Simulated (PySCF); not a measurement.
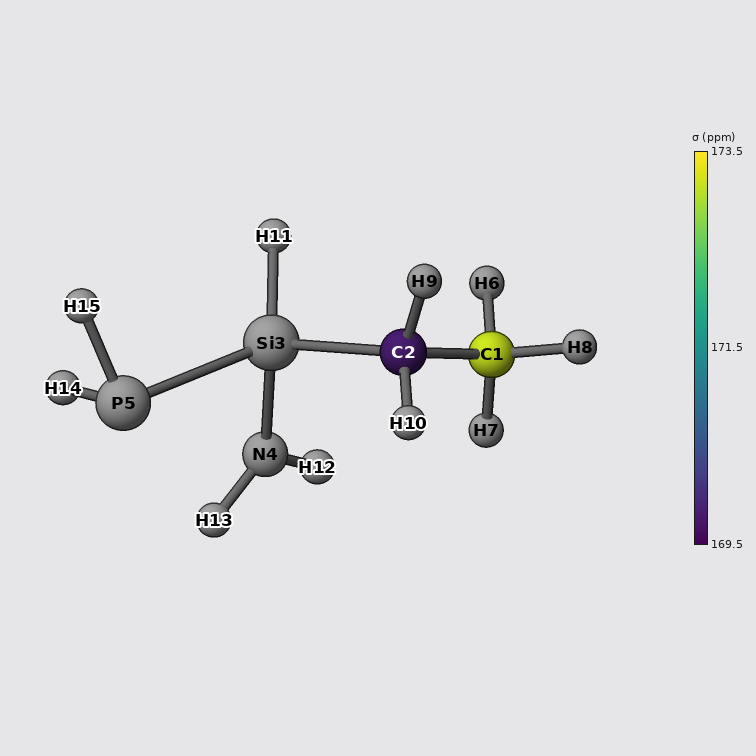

Atoms are coloured by their isotropic NMR shieldings (C only, the others grey). Geometry: a frame of a GFN2-xTB molecular-dynamics simulation, not a minimum. Method: GIAO PBE0/pcSseg-1 NMR shielding, non-relativistic, gas phase (PySCF 2.14.0).

List the isotropic NMR shieldings of the C atoms.

| atom | σ (ppm) |
| --- | --- |
| C1 | 173.2 |
| C2 | 169.8 |

Timing: the PBE0/pcSseg-1 NMR shielding run behind this (15 atoms in its input) needed 36 s of wall time on one thread (processor not recorded).
